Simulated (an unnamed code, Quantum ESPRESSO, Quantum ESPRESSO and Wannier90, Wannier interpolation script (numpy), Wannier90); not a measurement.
# Berry curvature and Hall response of free-standing square Cr monolayer, spacing 2.432 A

Aim: the intrinsic anomalous Hall and Nernst conductivities of free-standing square Cr monolayer, spacing 2.432 A, and how far they are converged.

Method: PBEsol, plane waves, spinors with spin–orbit coupling; Wannier interpolation, in Quantum ESPRESSO and Wannier90.

## Step 1: Set-up

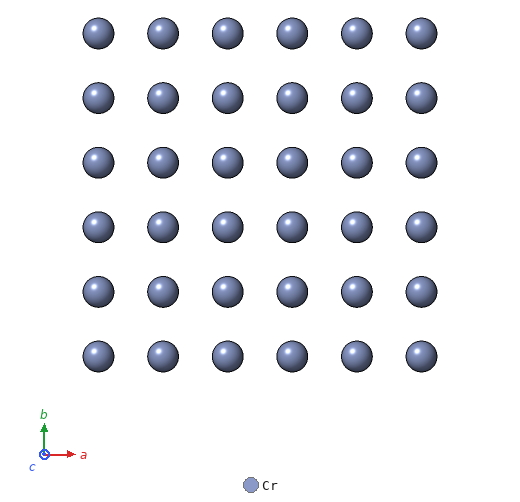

Start, viewed from above; chromium light blue. 5×5×1 cells are drawn. Some periodic images of atoms are drawn too.

The cell holds 1 atom: 1 Cr. Its edges and angles: a = 2.432 Å, b = 2.432 Å, c = 14.000 Å, α = 90.0°, β = 90.0°, γ = 90.0°. model lattice. Vacuum lies along c.

 

## Step 2: The state with spin–orbit coupling

Without spin–orbit coupling the anomalous Hall conductivity of a collinear magnet vanishes, so the run uses two-component states. It also sets the energy scale for the windows of the Wannier step. With the coupling on, the direction of the moments lowers the symmetry and decides which components may be finite.

Starting order: parallel moments, majority spin along (0.00, 0.00, 1.00).

scf.in

```
&control
  calculation = 'scf', prefix = 'w', outdir = './tmp', pseudo_dir = './pseudo'
/
&system
  ibrav = 0, nat = 1, ntyp = 1
  ecutwfc = 80
  occupations = 'smearing', smearing = 'fd', degauss = 0.003675
  nbnd = 29
  noncolin = .true., lspinorb = .true.
  starting_magnetization(1) = 0.268, angle1(1) = 0.0000, angle2(1) = 0.0000
/
&electrons
  conv_thr = 1e-09, mixing_beta = 0.4, mixing_mode = 'plain', electron_maxstep = 100
/
CELL_PARAMETERS angstrom
 2.43200000 0.00000000 0.00000000
 0.00000000 2.43200000 0.00000000
 0.00000000 0.00000000 14.00000000
ATOMIC_SPECIES
 Cr 1.0 Cr.upf
ATOMIC_POSITIONS crystal
 Cr 0.00000000 0.00000000 0.50000000
K_POINTS automatic
 9 9 1 0 0 0
```

Launch:

```console
OMP_NUM_THREADS=1 mpirun -n 2 pw.x -nk 2 -in scf.in > scf.out
```

The log of the run:

```text
[excerpt: banner, timings and solver notes left out]
Program PWSCF v.7.5 starts
     bravais-lattice index     =            0
     lattice parameter (alat)  =       4.5958  a.u.
     unit-cell volume          =     558.7941 (a.u.)^3
     number of atoms/cell      =            1
     number of atomic types    =            1
     number of electrons       =        14.00
     number of Kohn-Sham states=           29
     kinetic-energy cutoff     =      80.0000  Ry
     charge density cutoff     =     320.0000  Ry
     scf convergence threshold =      1.0E-09
     mixing beta               =       0.4000
     number of iterations used =            8  plain     mixing
     Exchange-correlation= PBESOL
                           (   1   4  10   8   0   0   0)
     Noncollinear calculation with spin-orbit
     celldm(1)=   4.595814  celldm(2)=   0.000000  celldm(3)=   0.000000
     celldm(4)=   0.000000  celldm(5)=   0.000000  celldm(6)=   0.000000
     crystal axes: (cart. coord. in units of alat)
               a(1) = (   1.000000   0.000000   0.000000 )
               a(2) = (   0.000000   1.000000   0.000000 )
               a(3) = (   0.000000   0.000000   5.756579 )
     reciprocal axes: (cart. coord. in units 2 pi/alat)
               b(1) = (  1.000000  0.000000  0.000000 )
               b(2) = (  0.000000  1.000000  0.000000 )
               b(3) = (  0.000000  0.000000  0.173714 )
     PseudoPot. # 1 for Cr read from file:
     ./pseudo/Cr.upf
     Pseudo is Norm-conserving + core correction, Zval = 14.0
     Generated using ONCVPSP code by D. R. Hamann
     atomic species   valence    mass     pseudopotential
     Cr               14.00     1.00000     Cr( 1.00)
     16 Sym. Ops., with inversion, found
   Cartesian axes
     site n.     atom                  positions (alat units)
         1        Cr     tau(   1) = (   0.0000000   0.0000000   2.8782895  )
     number of k points=    15  Fermi-Dirac smearing, width (Ry)=  0.0037
                       cart. coord. in units 2pi/alat
        k(    1) = (   0.0000000   0.0000000   0.0000000), wk =   0.0123457
        k(    2) = (   0.0000000   0.1111111   0.0000000), wk =   0.0493827
        k(    3) = (   0.0000000   0.2222222   0.0000000), wk =   0.0493827
        k(    4) = (   0.0000000   0.3333333   0.0000000), wk =   0.0493827
        k(    5) = (   0.0000000   0.4444444   0.0000000), wk =   0.0493827
        k(    6) = (   0.1111111   0.1111111   0.0000000), wk =   0.0493827
        k(    7) = (   0.1111111   0.2222222   0.0000000), wk =   0.0987654
        k(    8) = (   0.1111111   0.3333333   0.0000000), wk =   0.0987654
[... cut ...]
          k = 0.2222 0.4444 0.0000 (  6739 PWs)   bands (ev):
   -73.0169 -70.9257 -45.1215 -44.7995 -44.2572 -43.0584 -42.3681 -41.9717
    -3.2944  -3.1027  -2.1206  -2.0951  -1.3745  -1.3617  -1.2107  -0.2745
     0.5676   1.4363   2.1889   3.3492   6.0178   6.0996   7.3905   7.4822
     9.0941   9.1595   9.4454  10.1026  10.5685
          k = 0.3333 0.3333 0.0000 (  6741 PWs)   bands (ev):
   -73.0053 -70.9135 -45.0979 -44.7927 -44.3468 -43.0123 -42.4825 -41.9643
    -3.8289  -2.6933  -2.6072  -2.0475  -1.4803  -0.8457  -0.7437  -0.1553
     1.0065   1.3577   1.4010   2.5564   5.7558   6.9524   8.4502   8.8110
     9.3487   9.8116   9.9707  10.2526  10.2921
          k = 0.3333 0.4444 0.0000 (  6726 PWs)   bands (ev):
   -72.9824 -70.8894 -45.1684 -44.7828 -44.4038 -43.0847 -42.5374 -41.9478
    -4.1714  -3.0144  -2.7725  -2.0922  -1.2973  -0.9724  -0.2116  -0.0936
     1.4552   1.8328   3.6221   4.7585   6.7675   7.7180   8.0587   8.9297
    10.4325  10.5917  10.9592  11.4544  12.0877
          k = 0.4444 0.4444 0.0000 (  6676 PWs)   bands (ev):
   -72.9597 -70.8656 -45.2192 -44.7730 -44.4773 -43.1281 -42.6178 -41.9317
    -4.6518  -3.5036  -2.5676  -2.4868  -1.0797  -0.7199  -0.6271   1.1174
     1.8962   3.0376   5.3076   6.3712   6.8785   7.9621   9.6967  10.7755
    11.4675  11.4791  12.2118  12.4297  12.5935
     the Fermi energy is    -0.9991 ev
!    total energy              =    -177.56271221 Ry
     estimated scf accuracy    <          2.5E-10 Ry
     smearing contrib. (-TS)   =      -0.00094397 Ry
     internal energy E=F+TS    =    -177.56176824 Ry
     The total energy is F=E-TS. E is the sum of the following terms:
     one-electron contribution =    -480.24393355 Ry
     hartree contribution      =     237.94852288 Ry
     xc contribution           =     -26.02069521 Ry
     ewald contribution        =      90.75433763 Ry
     total magnetization       =     0.00    -0.00     2.43 Bohr mag/cell
     absolute magnetization    =     2.43 Bohr mag/cell
     convergence has been achieved in  16 iterations
     XML data file, charge density, pseudopotentials, collected wavefunctions
     Called by init_run:
     Called by electrons:
     Called by c_bands:
     Called by *egterg:
     Called by h_psi:
                                        0.00s GPU  (     467 calls)
     General routines
     Parallel routines
=------------------------------------------------------------------------------=
   JOB DONE.
=------------------------------------------------------------------------------=
=------------------------------------------------------------------------------=
   JOB DONE.
=------------------------------------------------------------------------------=
```

Elapsed: 66 s, on 2 MPI ranks of Arm Neoverse V2, shared host.

Read from the output:

```yaml
fermi_energy: -0.9991 eV
magnetization: 0, 0, 2.43 μB
absolute_magnetization: 2.43 μB
```

Spin moment in the sphere by atom:

```csv
atom,x (μB),y (μB),z (μB),size
Cr1,0.00,0.00,1.92,1.92
```

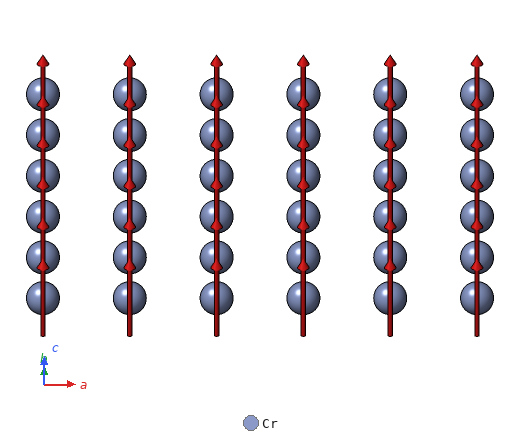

Spin moment in the sphere as arrows, the longest 1.92 μB. 5×5×1 cells are drawn. Some periodic images of atoms are drawn too.

The run ends ferromagnetic, in the typed pattern.

## Step 3: Reference path

A path that lies mostly off the mesh serves as the test of the interpolation.

bands.in

```
&control
  calculation = 'bands', prefix = 'w', outdir = './tmp', pseudo_dir = './pseudo', verbosity = 'low'
/
&system
  ibrav = 0, nat = 1, ntyp = 1
  ecutwfc = 80
  occupations = 'smearing', smearing = 'fd', degauss = 0.003675
  nbnd = 29
  noncolin = .true., lspinorb = .true.
  starting_magnetization(1) = 0.268, angle1(1) = 0.0000, angle2(1) = 0.0000
/
&electrons
  conv_thr = 1e-09, mixing_beta = 0.4, mixing_mode = 'plain', electron_maxstep = 100, diago_full_acc = .true.
/
CELL_PARAMETERS angstrom
 2.43200000 0.00000000 0.00000000
 0.00000000 2.43200000 0.00000000
 0.00000000 0.00000000 14.00000000
ATOMIC_SPECIES
 Cr 1.0 Cr.upf
ATOMIC_POSITIONS crystal
 Cr 0.00000000 0.00000000 0.50000000
K_POINTS crystal_b
4
 0.00000000 0.00000000 0.00000000 10
 0.00000000 0.50000000 0.00000000 10
 0.50000000 0.50000000 0.00000000 10
 0.00000000 0.00000000 0.00000000 10
```

Launch:

```console
OMP_NUM_THREADS=1 mpirun -n 2 pw.x -nk 2 -in bands.in > bands.out
```

The log of the run:

```text
[excerpt: banner, timings and solver notes left out]
[banner, memory and clock lines left out]
     bravais-lattice index     =            0
     lattice parameter (alat)  =       4.5958  a.u.
     unit-cell volume          =     558.7941 (a.u.)^3
     number of atoms/cell      =            1
     number of atomic types    =            1
     number of electrons       =        14.00
     number of Kohn-Sham states=           29
     kinetic-energy cutoff     =      80.0000  Ry
     charge density cutoff     =     320.0000  Ry
     Exchange-correlation= PBESOL
[...]
-0.2193  -0.1078   0.4088   1.5542   1.7514   2.1091   3.1201   3.4729
     4.0958   4.4693   4.7292   5.1528   7.5371
          k = 0.0000 0.0000 0.0000 (  6803 PWs)   bands (ev):
   -73.1617 -71.0780 -44.8754 -44.6508 -43.8600 -42.5617 -42.0738 -41.9747
    -6.3548  -5.4258  -4.1594  -3.0766  -2.5018  -1.2304  -0.6723  -0.4307
    -0.3922  -0.1505   0.4943   1.5977   1.6385   2.2031   2.9994   3.3518
     3.9523   4.3130   4.6126   5.0401   7.3925
     XML data file, pseudopotentials, collected wavefunctions
                                        0.00s GPU  (     709 calls)
                                        0.00s GPU  (     709 calls)
```

Elapsed: 66 s, on 2 MPI ranks.

## Step 4: States on the Wannier mesh

This interface needs every point of a uniform mesh, without symmetry, and many empty states for the outer window.

nscf.in

```
&control
  calculation = 'nscf', prefix = 'w', outdir = './tmp', pseudo_dir = './pseudo', verbosity = 'low'
/
&system
  ibrav = 0, nat = 1, ntyp = 1
  ecutwfc = 80
  occupations = 'smearing', smearing = 'fd', degauss = 0.003675
  nbnd = 89
  noncolin = .true., lspinorb = .true.
  starting_magnetization(1) = 0.268, angle1(1) = 0.0000, angle2(1) = 0.0000
  nosym = .true., noinv = .true.
/
&electrons
  conv_thr = 1e-09, mixing_beta = 0.4, mixing_mode = 'plain', electron_maxstep = 100, diago_full_acc = .true.
/
CELL_PARAMETERS angstrom
 2.43200000 0.00000000 0.00000000
 0.00000000 2.43200000 0.00000000
 0.00000000 0.00000000 14.00000000
ATOMIC_SPECIES
 Cr 1.0 Cr.upf
ATOMIC_POSITIONS crystal
 Cr 0.00000000 0.00000000 0.50000000
K_POINTS crystal
36
 0.0000000000 0.0000000000 0.0000000000 0.02777778
 0.0000000000 0.1666666667 0.0000000000 0.02777778
 0.0000000000 0.3333333333 0.0000000000 0.02777778
 ... (the rest of the uniform mesh)
```

Launch:

```console
OMP_NUM_THREADS=1 mpirun -n 2 pw.x -nk 2 -in nscf.in > nscf.out
```

The log of the run:

```text
[excerpt: banner, timings and solver notes left out]
[banner, memory and clock lines left out]
     bravais-lattice index     =            0
     lattice parameter (alat)  =       4.5958  a.u.
     unit-cell volume          =     558.7941 (a.u.)^3
     number of atoms/cell      =            1
     number of atomic types    =            1
     number of electrons       =        14.00
     number of Kohn-Sham states=           89
     kinetic-energy cutoff     =      80.0000  Ry
     charge density cutoff     =     320.0000  Ry
[...]
22.7849  22.8169  22.9196  23.1501  25.6078  25.7101  25.7825  25.9109
    25.9742  26.2507  26.2872  26.2909  28.6463  28.6640  28.9562  29.1837
    29.5499  29.6548  29.9566  30.2180  30.6153  30.7623  30.8658  30.9159
    31.1054  31.4249  31.4578  32.2896  32.7473  32.9775  33.9152  33.9318
    34.3956
     the Fermi energy is    -1.0263 ev
     (compare with:    -0.9991 eV, computed in scf)
     XML data file, pseudopotentials, collected wavefunctions
                                        0.00s GPU  (     877 calls)
                                        0.00s GPU  (     877 calls)
```

Elapsed: 5.2 min, on 2 MPI ranks.

## Step 5: The interface to Wannier90

Overlaps between neighbouring points give spreads and the position operator; the spin matrices serve the spin current.

pw2wan.in

```
&inputpp
  outdir = './tmp', prefix = 'w', seedname = 'w'
  write_mmn = .true., write_amn = .true., write_spn = .true., spn_formatted = .true.
/
```

Launch:

```console
OMP_NUM_THREADS=1 mpirun -n 2 pw2wannier90.x -in pw2wan.in > pw2wannier90.out
```

The log of the run:

```text
[excerpt: banner, timings and solver notes left out]
[banner, memory and clock lines left out]
     Reading nscf_save data
     ./tmp/w.save/
     IMPORTANT: XC functional enforced from input :
     Exchange-correlation= PBESOL
                           (   1   4  10   8   0   0   0)
     Any further DFT definition will be discarded
     Please, verify this is what you really want
     Reading collected, re-writing distributed wavefunctions
      Spin CASE ( non-collinear )
  Wannier mode is: standalone
  -----------------
  *** Reading nnkp
  -----------------
[...]
0.000000    0.000000    2.878289  1  1  1    1.000000
[... cut ...]
  *** Compute  A projections
  Number of local k points =       36
  AMN calculated
  ---------------
  *** Compute  M
  ---------------
  Number of local k points =       36
  MMN calculated
  ------------------
  *** Compute  Spin
  ------------------
  Number of local k points =       36
  SPIN calculated
  *** Orbital terms are not computed
  *** SHC terms are not computed
  ----------------
  *** Write bands
  ----------------
  *** Plot info is not printed
  *** Parity info is not printed
  ------------
  *** Stop pp
  ------------
     Internal routines:
     Internal routines:
```

It took 46 s on 2 MPI ranks; 92 s of CPU time.

## Step 6: Wannier90

The subspace is chosen for smoothness across the zone with the frozen states kept; with no localisation steps the functions are the projections of the trial orbitals on that subspace.

w.win

```
num_wann = 18
num_bands = 81
exclude_bands = 1-8
dis_win_max = 27.64
dis_froz_max = 2.0
dis_num_iter = 40
dis_conv_tol = 1e-7
dis_mix_ratio = 0.8
num_iter = 0
conv_tol = 1e-6
conv_window = 4
num_print_cycles = 50
guiding_centres = true
spinors = true
spn_formatted = true
write_u_matrices = true
begin projections
f=0.000000,0.000000,0.500000:s;p;d
end projections
begin unit_cell_cart
ang
 2.43200000 0.00000000 0.00000000
 0.00000000 2.43200000 0.00000000
 0.00000000 0.00000000 14.00000000
end unit_cell_cart
begin atoms_frac
Cr 0.00000000 0.00000000 0.50000000
end atoms_frac
mp_grid = 6 6 1
begin kpoints
 0.0000000000 0.0000000000 0.0000000000
 0.0000000000 0.1666666667 0.0000000000
 0.0000000000 0.3333333333 0.0000000000
 ... (the rest of the uniform mesh)
end kpoints
```

Launch:

```console
OMP_NUM_THREADS=1 mpirun -n 2 wannier90.x w > wannier90.out
```

The log of the run:

```text
[excerpt: banners, tables of k-points and intermediate centres left out]
                                    SYSTEM
                                    ------
                              Lattice Vectors (Ang)
                    a_1     2.432000   0.000000   0.000000
                    a_2     0.000000   2.432000   0.000000
                    a_3     0.000000   0.000000  14.000000
                   Unit Cell Volume:      82.80474  (Ang^3)
                        Reciprocal-Space Vectors (Ang^-1)
                    b_1     2.583547   0.000000   0.000000
                    b_2     0.000000   2.583547   0.000000
                    b_3     0.000000   0.000000   0.448799
 *----------------------------------------------------------------------------*
 |   Site       Fractional Coordinate          Cartesian Coordinate (Ang)     |
 +----------------------------------------------------------------------------+
 | cr   1   0.00000   0.00000   0.50000   |    0.00000   0.00000   7.00000    |
 *----------------------------------------------------------------------------*
                                ------------
                                K-POINT GRID
                                ------------
[... cut ...]
 Final State
  WF centre and spread    1  ( -0.000000, -0.000000,  7.000000 )     2.21918877
  WF centre and spread    2  ( -0.000000, -0.000000,  6.999979 )     2.29265630
  WF centre and spread    3  (  0.000000, -0.000000,  6.999975 )     2.84620735
  WF centre and spread    4  ( -0.000000, -0.000000,  7.000048 )     2.54399841
  WF centre and spread    5  ( -0.000000,  0.000000,  6.999867 )     2.69649938
  WF centre and spread    6  ( -0.000000, -0.000000,  6.999975 )     3.03704075
  WF centre and spread    7  (  0.000000,  0.000000,  6.999921 )     2.69637676
  WF centre and spread    8  ( -0.000000,  0.000000,  6.999951 )     3.01450923
  WF centre and spread    9  ( -0.000000, -0.000000,  7.000000 )     0.71783405
  WF centre and spread   10  ( -0.000000, -0.000000,  7.000000 )     0.85019249
  WF centre and spread   11  (  0.000000, -0.000000,  6.999994 )     0.71182977
  WF centre and spread   12  ( -0.000000, -0.000000,  7.000001 )     0.78918675
  WF centre and spread   13  (  0.000000, -0.000000,  6.999993 )     0.71182916
  WF centre and spread   14  ( -0.000000, -0.000000,  7.000003 )     0.78921774
  WF centre and spread   15  ( -0.000000, -0.000000,  7.000000 )     0.58956165
  WF centre and spread   16  (  0.000000,  0.000000,  6.999999 )     0.60048760
  WF centre and spread   17  (  0.000000,  0.000000,  7.000000 )     0.66078832
  WF centre and spread   18  ( -0.000000, -0.000000,  6.999999 )     0.70149511
  Sum of centres and spreads ( -0.000000,  0.000000,125.999704 )    28.46889960
         Spreads (Ang^2)       Omega I      =    17.759415912
        ================       Omega D      =     0.089889973
                               Omega OD     =    10.619593712
    Final Spread (Ang^2)       Omega Total  =    28.468899597
 Writing checkpoint file w.chk... done
 *---------------------------------------------------------------------------*
 |                               PLOTTING                                    |
 *---------------------------------------------------------------------------*
 *===========================================================================*
 *===========================================================================*
 All done: wannier90 exiting
```

Hardware: 2 MPI ranks.

Wannier90's subspace iteration was stopped at its cap, which is common practice; the check of the interpolation is the first test of the model.

Read from the output:

```
gauge-invariant spread : 17.76 Å²
diagonal spread        : 0.08989 Å²
off-diagonal spread    : 10.62 Å²
total spread           : 28.47 Å²
```

(Continued in part 2 of 3.)

[Logs and program files are shortened in this print: banners, set-up blocks, solver, clock and traceback lines can be left out without a mark of their own.]

[Logs are printed without paths, hosts, clocks, repeated set-up lines and the standing remarks that a program may print on its own settings, such as how far it seeks lower states.]

[Hosts, paths, dates, database ids (printed as entryN), source tags and the programs' standing remarks are cut or masked in the printed files.]

[Where a cell is said to come from a database of computed structures, the database is the Materials Project.]

[Lattice constants of own cells that a recipe calls measured were typed without a cited source.]
